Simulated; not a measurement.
# Geometry relaxation, with input and output: WH6F

WH6F, multiplicity 2, computed with UKS PBE-D4/def2-SVP.

The input holds or restrains some coordinates. It belongs to a series of runs on one base structure; here: pulled along the bonds that form and break, towards end B. Figures and captions count atoms from 1; the log counts them from 0 in places.

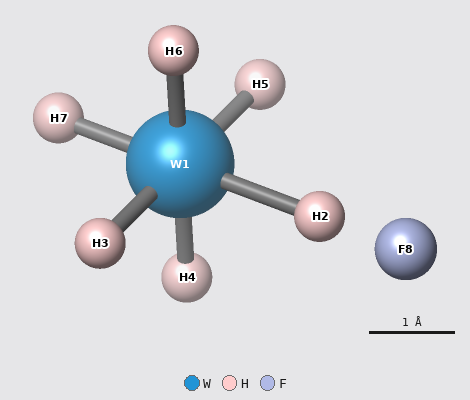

The input geometry (ball-and-stick view, seen at a tilt; atoms are numbered from 1 in the order of the input). Sticks mark near contacts. Bond lengths as drawn: H–W 1.72 to 1.97 Å.

Results in brief

- outcome: converged under the restraints of the input
- total energy: −4632.3245 eV
- mean-field energy: −4632.2107 eV
- ⟨S²⟩: 0.761
- largest force (length of the vector) at the end, held atoms and coordinates included: 0.338 eV/Å
- hardware: 2 threads of Arm Neoverse V1, 24 GiB of memory available, shared host
- wall time: 62 s (CPU time 2 min)
- peak memory: 0.18 GiB

Input file
```yaml
crystal:
  periodic: [false, false, false]
  atoms:
    - { symbol: W, position_ang: [0.0, 0.0, 0.0] }
    - { symbol: H, position_ang: [0.0, 0.0, 1.97] }
    - { symbol: H, position_ang: [1.72, 0.0, 0.0] }
    - { symbol: H, position_ang: [0.0, 1.72, 0.0] }
    - { symbol: H, position_ang: [-1.72, 0.0, 0.0] }
    - { symbol: H, position_ang: [0.0, -1.72, 0.0] }
    - { symbol: H, position_ang: [0.0, 0.0, -1.72] }
    - { symbol: F, position_ang: [0.0, 0.0, 3.19] }
magnetization:
  spin_polarized: true
  initial_magnetization: 1
basis:
  gaussian: { orbitals: def2-SVP }
hamiltonian:
  xc: pbe
  dispersion: d4
relax:
  f_tol: 0.15
  max_steps: 25
  restrain:
    - { distance: [1, 7], at: 0.92, k: 30.0 }
    - { distance: [0, 1], at: 2.92, k: 30.0 }
```

Run as:
```bash
dft run input.yaml --threads 2 --pin off --max-ram 3072MiB --backend cpu --events-out ev --progress --plain --runs-dir out
```

Output
```
The last accepted step is kept in [file] (removed where the run ends without a failure and the disk answers)
Engine: dft, aarch64-unknown-linux-gnu
Functional definition: PBE
  parameter kappa = 0.804
  parameter beta = 0.06672455060314922
  exchange = pbe_x(kappa = kappa, mu = beta*pi^2/3)
  correlation = pbe_c(beta = beta)
803 factors; their error is unknown
mean field evaluation 1: about -4621.5975 eV, gradient 2.7e1 eV
mean field evaluation 2: about -4473.9991 eV, gradient 1.7e2 eV
mean field evaluation 4: about -4623.8651 eV, gradient 2.2e1 eV
mean field evaluation 8: about -4625.2758 eV, gradient 9.7e0 eV
mean field evaluation 16: about -4626.2375 eV, gradient 2.4e0 eV
mean field evaluation 32: about -4626.3004 eV, gradient 3.0e-5 eV
mean field evaluation 64: about -4625.7511 eV, gradient 2.8e-1 eV
mean field evaluation 96: about -4624.5311 eV, gradient 1.0e1 eV
mean field evaluation 128: about -4625.7971 eV, gradient 3.8e-1 eV
mean field evaluation 160: about -4625.6491 eV, gradient 2.7e-1 eV
mean field evaluation 192: about -4625.7076 eV, gradient 7.3e-1 eV
mean field evaluation 224: about -4625.9609 eV, gradient 8.1e-1 eV
mean field evaluation 256: about -4623.4331 eV, gradient 1.4e1 eV
mean field evaluation 288: about -4623.8176 eV, gradient 1.0e1 eV
mean field evaluation 320: about -4625.9974 eV, gradient 1.8e0 eV
mean field -4626.30042424 eV, -170.0134047717 hartree, gradient 1.2e-8 eV, S^2 1.675982; 16 other end points of the search recorded, 0 dependent functions left out
the calculation of the forces begins
reference -4626.30048572 eV, -170.0134070311 hartree; 15, 14 occupied and 61, 62 virtual orbitals, 803 factors
WARN: the results are in doubt because the forces break the atoms' symmetry
relax step   1: F+E_penalty+E_count = -4626.41589389 eV  Δ(F+E_penalty+E_count) = +0.000e0 eV  max|allowed force component| = 6.169e0 eV/Å  E_restraint = 14.88750000 eV  max|allowed force component, restraints' pulls added| = 4.367e1 eV/Å  Δτ_max = 0.0000 Å  (1379 SCF iters, accepted)
  distance H 1 - F 7 = 1.2200 Å
  distance W 0 - H 1 = 1.9700 Å
these checks for a lower state are left out or cut short: starts, cluster_reference, orbital_swaps, neighbouring_geometries, increment
803 factors; their error is unknown
mean field evaluation 352: about -4628.4790 eV, gradient 4.0e-4 eV
mean field -4628.47904315 eV, -170.0934675400 hartree, gradient 2.2e-6 eV, S^2 1.379726; 1 other end points of the search recorded, 0 dependent functions left out
the calculation of the forces begins
reference -4628.47910488 eV, -170.0934698084 hartree; 15, 14 occupied and 61, 62 virtual orbitals, 803 factors
relax step   2: F+E_penalty+E_count = -4628.59543390 eV  Δ(F+E_penalty+E_count) = -2.180e0 eV  max|allowed force component| = 4.454e0 eV/Å  E_restraint = 5.05547326 eV  max|allowed force component, restraints' pulls added| = 2.343e1 eV/Å  Δτ_max = 0.1948 Å  (167 SCF iters, accepted)
  distance H 1 - F 7 = 1.0083 Å
  distance W 0 - H 1 = 2.3462 Å
these checks for a lower state are left out or cut short: starts, cluster_reference, orbital_swaps, neighbouring_geometries, increment
803 factors; their error is unknown
mean field evaluation 384: about -4629.6333 eV, gradient 2.7e-5 eV
mean field -4629.63329883 eV, -170.1358856538 hartree, gradient 2.7e-5 eV, S^2 0.808954; 0 other end points of the search recorded, 0 dependent functions left out
the calculation of the forces begins
reference -4629.63336034 eV, -170.1358879142 hartree; 15, 14 occupied and 61, 62 virtual orbitals, 803 factors
relax step   3: F+E_penalty+E_count = -4629.74849971 eV  Δ(F+E_penalty+E_count) = -1.153e0 eV  max|allowed force component| = 7.134e0 eV/Å  E_restraint = 0.96689336 eV  max|allowed force component, restraints' pulls added| = 7.134e0 eV/Å  Δτ_max = 0.1946 Å  (46 SCF iters, accepted)
  distance H 1 - F 7 = 0.8742 Å
  distance W 0 - H 1 = 2.6703 Å
these checks for a lower state are left out or cut short: starts, cluster_reference, orbital_swaps, neighbouring_geometries, increment
803 factors; their error is unknown
mean field -4630.97095260 eV, -170.1850435232 hartree, gradient 4.3e-6 eV, S^2 0.770843; 0 other end points of the search recorded, 0 dependent functions left out
the calculation of the forces begins
reference -4630.97101277 eV, -170.1850457345 hartree; 15, 14 occupied and 61, 62 virtual orbitals, 803 factors
relax step   4: F+E_penalty+E_count = -4631.08347394 eV  Δ(F+E_penalty+E_count) = -1.335e0 eV  max|allowed force component| = 5.147e0 eV/Å  E_restraint = 0.06472427 eV  max|allowed force component, restraints' pulls added| = 5.147e0 eV/Å  Δτ_max = 0.1946 Å  (43 SCF iters, accepted)
  distance H 1 - F 7 = 0.9197 Å
  distance W 0 - H 1 = 2.8543 Å
these checks for a lower state are left out or cut short: starts, cluster_reference, orbital_swaps, neighbouring_geometries, increment
803 factors; their error is unknown
mean field -4631.96553066 eV, -170.2215935929 hartree, gradient 2.2e-5 eV, S^2 0.762066; 0 other end points of the search recorded, 0 dependent functions left out
the calculation of the forces begins
reference -4631.96558707 eV, -170.2215956660 hartree; 15, 14 occupied and 61, 62 virtual orbitals, 803 factors
relax step   5: F+E_penalty+E_count = -4632.07817416 eV  Δ(F+E_penalty+E_count) = -9.947e-1 eV  max|allowed force component| = 2.206e0 eV/Å  E_restraint = 0.00794559 eV  max|allowed force component, restraints' pulls added| = 2.662e0 eV/Å  Δτ_max = 0.1946 Å  (39 SCF iters, accepted)
  distance H 1 - F 7 = 0.9163 Å
  distance W 0 - H 1 = 2.9427 Å
these checks for a lower state are left out or cut short: starts, cluster_reference, orbital_swaps, neighbouring_geometries, increment
803 factors; their error is unknown
mean field -4632.20560101 eV, -170.2304160154 hartree, gradient 1.5e-5 eV, S^2 0.761101; 0 other end points of the search recorded, 0 dependent functions left out
the calculation of the forces begins
reference -4632.20565455 eV, -170.2304179829 hartree; 15, 14 occupied and 61, 62 virtual orbitals, 803 factors
relax step   6: F+E_penalty+E_count = -4632.31885028 eV  Δ(F+E_penalty+E_count) = -2.407e-1 eV  max|allowed force component| = 3.358e-1 eV/Å  E_restraint = 0.00737570 eV  max|allowed force component, restraints' pulls added| = 9.365e-1 eV/Å  Δτ_max = 0.1257 Å  (37 SCF iters, accepted)
  distance H 1 - F 7 = 0.9295 Å
  distance W 0 - H 1 = 2.9400 Å
these checks for a lower state are left out or cut short: starts, cluster_reference, orbital_swaps, neighbouring_geometries, increment
803 factors; their error is unknown
mean field evaluation 416: about -4632.2106 eV, gradient 6.7e-4 eV
mean field -4632.21062459 eV, -170.2306006284 hartree, gradient 1.9e-5 eV, S^2 0.761113; 0 other end points of the search recorded, 0 dependent functions left out
the calculation of the forces begins
reference -4632.21067758 eV, -170.2306025758 hartree; 15, 14 occupied and 61, 62 virtual orbitals, 803 factors
relax step   7: F+E_penalty+E_count = -4632.32440355 eV  Δ(F+E_penalty+E_count) = -5.553e-3 eV  max|allowed force component| = 3.384e-1 eV/Å  E_restraint = 0.00069362 eV  max|allowed force component, restraints' pulls added| = 1.434e-1 eV/Å  Δτ_max = 0.0232 Å  (33 SCF iters, accepted)
  distance H 1 - F 7 = 0.9268 Å
  distance W 0 - H 1 = 2.9203 Å
803 factors; their error is unknown
mean field evaluation 448: about -4630.2479 eV, gradient 8.6e0 eV
```

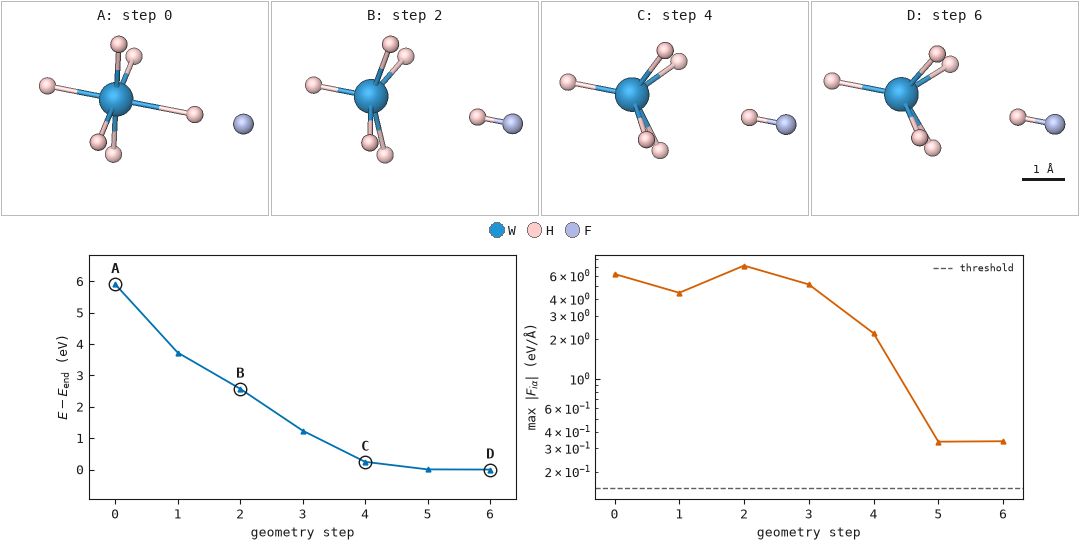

Frames of the restrained relaxation (ball-and-stick view, seen at a tilt) above the curves, on which the letters mark them (the first geometry is step 0 here and step 1 in the log).

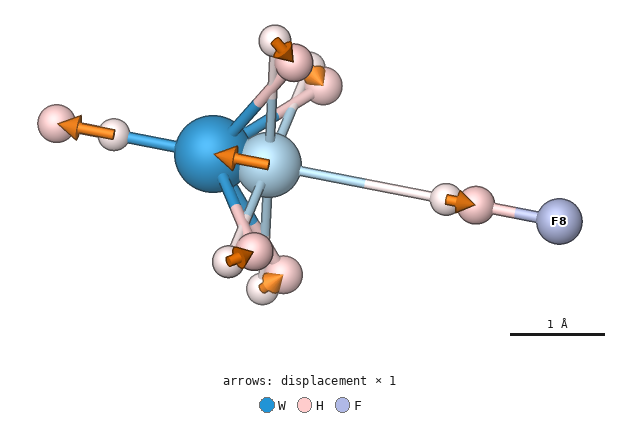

Start (faint) and end (solid) with the displacements as orange arrows, at true length (ball-and-stick view, seen at a tilt). The two geometries are laid on each other by the best rigid fit. H7 moves most after the best rigid fit: 0.64 Å. By element the largest moves are H 0.64 Å, W 0.62 Å, F 0.04 Å. Among the contacts that change: W1–H2 1.970 → 2.920 Å, H2–F8 1.220 → 0.927 Å, W1–H3 1.720 → 1.696 Å, W1–H7 1.720 → 1.736 Å. New bonds form: H2–F8 (1.22 → 0.93 Å). Bonds break: W1–H2 (1.97 → 2.92 Å). Among the angles that change: H3–W1–H5 180.0° → 120.5°, H3–W1–H7 90.0° → 119.7°, H3–W1–H4 90.0° → 75.8°. After 6 geometry steps the energy has fallen by 5.909 eV. Largest force component: 6.2 eV/Å at the start, 0.34 eV/Å at the end. (Atoms are counted from 1 in the order of the input.)

```
mean field -4632.21062459 eV, -170.2306006284 hartree, gradient 2.0e-5 eV, S^2 0.761113; 2 other end points of the search recorded, 0 dependent functions left out
the calculation of the forces begins
reference -4632.21067758 eV, -170.2306025758 hartree; 15, 14 occupied and 61, 62 virtual orbitals, 803 factors
Total energy: -4632.32445654 eV, -170.2347838755 hartree
Atom 0 at     0.000000    -0.000000    -0.619516 Å, force     0.000000    -0.000000    -0.017320 eV/Å
Atom 1 at    -0.000000     0.000000     2.300778 Å, force     0.000000     0.000000    -0.338382 eV/Å
Atom 2 at     1.472421    -0.001444     0.221557 Å, force     0.017762     0.002502     0.000696 eV/Å
Atom 3 at    -0.001444     1.472421     0.221557 Å, force     0.002502     0.017762     0.000696 eV/Å
Atom 4 at    -1.472421     0.001444     0.221557 Å, force    -0.017762    -0.002502     0.000696 eV/Å
Atom 5 at     0.001445    -1.472421     0.221557 Å, force    -0.002502    -0.017762     0.000696 eV/Å
Atom 6 at     0.000000     0.000000    -2.355064 Å, force    -0.000000    -0.000000     0.031981 eV/Å
Atom 7 at     0.000000    -0.000000     3.227572 Å, force    -0.000000     0.000000     0.320936 eV/Å
Dipole moment:    -0.000000     0.000000    -0.746004 e Å
```

Trajectory as extended XYZ (Å, eV, eV/Å), 7 frames, from step=1 to step=7
```
8
Properties=species:S:1:pos:R:3:forces:R:3 step=1 energy=-4626.41589
W     0.0000    0.0000    0.0000    0.0000   0.0000  -3.1215
H     0.0000    0.0000    1.9700    0.0000   0.0000   6.1687
H     1.7200    0.0000    0.0000    1.6725   0.4325   0.5033
H     0.0000    1.7200    0.0000    0.4325   1.6725   0.5033
H    -1.7200    0.0000    0.0000   -1.6725  -0.4325   0.5033
H     0.0000   -1.7200    0.0000   -0.4325  -1.6725   0.5033
H     0.0000    0.0000   -1.7200    0.0000   0.0000   0.3741
F     0.0000    0.0000    3.1900    0.0000   0.0000  -5.4346
8
Properties=species:S:1:pos:R:3:forces:R:3 step=2 energy=-4628.59543
W     0.0000    0.0000   -0.1814    0.0000   0.0000  -4.4539
H     0.0000    0.0000    2.1648    0.0000   0.0000   3.5688
H     1.7360    0.0045    0.0036    0.5082   0.0011   1.8318
H     0.0045    1.7360    0.0036    0.0011   0.5082   1.8318
H    -1.7360   -0.0045    0.0036   -0.5082  -0.0011   1.8318
H    -0.0045   -1.7360    0.0036   -0.0011  -0.5082   1.8318
H     0.0000    0.0000   -1.7311    0.0000   0.0000  -3.2506
F     0.0000    0.0000    3.1732    0.0000   0.0000  -3.1917
8
Properties=species:S:1:pos:R:3:forces:R:3 step=3 energy=-4629.74850
W     0.0000    0.0000   -0.3760    0.0000   0.0000   1.7239
H     0.0000    0.0000    2.2943    0.0000   0.0000  -3.8254
H     1.7318    0.0002    0.0425   -0.7628  -0.0003   1.3205
H     0.0002    1.7318    0.0425   -0.0003  -0.7628   1.3205
H    -1.7318   -0.0002    0.0425    0.7628   0.0003   1.3205
H    -0.0002   -1.7318    0.0425    0.0003   0.7628   1.3205
H     0.0000    0.0000   -1.8169    0.0000   0.0000  -7.1342
F     0.0000    0.0000    3.1685    0.0000   0.0000   3.9537
8
Properties=species:S:1:pos:R:3:forces:R:3 step=4 energy=-4631.08347
W     0.0000    0.0000   -0.5164    0.0000   0.0000   3.1031
H     0.0000    0.0000    2.3379    0.0000   0.0000  -0.6509
H     1.6854    0.0041    0.0931   -1.1368  -0.0075   0.5032
H     0.0041    1.6854    0.0931   -0.0075  -1.1368   0.5032
H    -1.6854   -0.0041    0.0931    1.1368   0.0075   0.5032
H    -0.0041   -1.6854    0.0931    0.0075   1.1368   0.5032
H     0.0000    0.0000   -2.0115    0.0000   0.0000  -5.1474
F     0.0000    0.0000    3.2577    0.0000   0.0000   0.6822
8
Properties=species:S:1:pos:R:3:forces:R:3 step=5 energy=-4632.07817
W     0.0000    0.0000   -0.6025    0.0000   0.0000   1.9800
H     0.0000    0.0000    2.3402    0.0000   0.0000  -0.9312
H     1.5613    0.0044    0.1630   -0.5853  -0.0082   0.0585
H     0.0044    1.5613    0.1630   -0.0082  -0.5853   0.0585
H    -1.5613   -0.0044    0.1630    0.5853   0.0082   0.0585
H    -0.0044   -1.5613    0.1630    0.0082   0.5853   0.0585
H     0.0000    0.0000   -2.2062    0.0000   0.0000  -2.2056
F     0.0000    0.0000    3.2565    0.0000   0.0000   0.9226
8
Properties=species:S:1:pos:R:3:forces:R:3 step=6 energy=-4632.31885
W     0.0000    0.0000   -0.6220    0.0000   0.0000   0.3358
H     0.0000    0.0000    2.3180    0.0000   0.0000  -0.1777
H     1.4875    0.0048    0.2071   -0.0917  -0.0085  -0.0006
H     0.0048    1.4875    0.2071   -0.0085  -0.0917  -0.0006
H    -1.4875   -0.0048    0.2071    0.0917   0.0085  -0.0006
H    -0.0048   -1.4875    0.2071    0.0085   0.0917  -0.0006
H     0.0000    0.0000   -2.3319    0.0000   0.0000  -0.3133
F     0.0000    0.0000    3.2475    0.0000   0.0000   0.1578
8
Properties=species:S:1:pos:R:3:forces:R:3 step=7 energy=-4632.32440
W     0.0000    0.0000   -0.6195    0.0000   0.0000  -0.0173
H     0.0000    0.0000    2.3008    0.0000   0.0000  -0.3384
H     1.4724   -0.0014    0.2216    0.0178   0.0025   0.0007
H    -0.0014    1.4724    0.2216    0.0025   0.0178   0.0007
H    -1.4724    0.0014    0.2216   -0.0178  -0.0025   0.0007
H     0.0014   -1.4724    0.2216   -0.0025  -0.0178   0.0007
H     0.0000    0.0000   -2.3551    0.0000   0.0000   0.0320
F     0.0000    0.0000    3.2276    0.0000   0.0000   0.3209
```
